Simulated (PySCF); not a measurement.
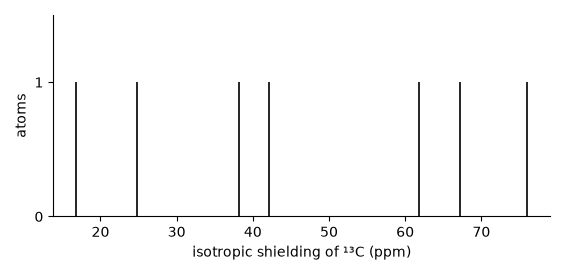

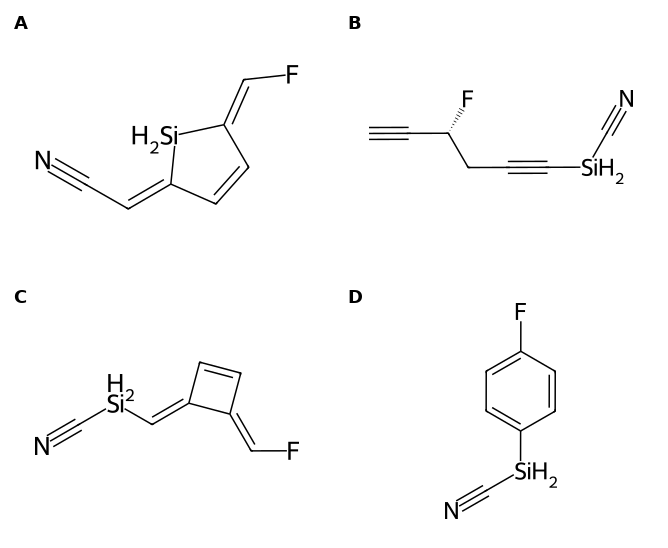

The sticks are computed shieldings of one of the molecules, for one fixed geometry (GFN2-xTB) with near-equal lines merged to their mean. Low shielding means a high chemical shift. Method: GIAO PBE0/pcSseg-1 NMR shielding, non-relativistic, gas phase (PySCF 2.14.0).

Question: Match the spectrum to a structure.

Answer: A, `N#C/C=C1C=C/C(=C\F)[SiH2]/1`. Its 7 C atoms give lines at 16.8, 24.8, 38.2, 42.2, 61.8, 67.2, 76.0 ppm.

The geometry is semi-empirical. Around Si such bond lengths and angles can be off by a tenth of an ångström or more and by several degrees, and values that hang on the shape move with them.

Run times: 4 timed runs behind this (PBE0/pcSseg-1 NMR shielding; inputs of 16 atoms) took 70 to 87 s of wall time each, on one thread of Arm Neoverse N1. The hosts were shared with other jobs, which can slow a run.
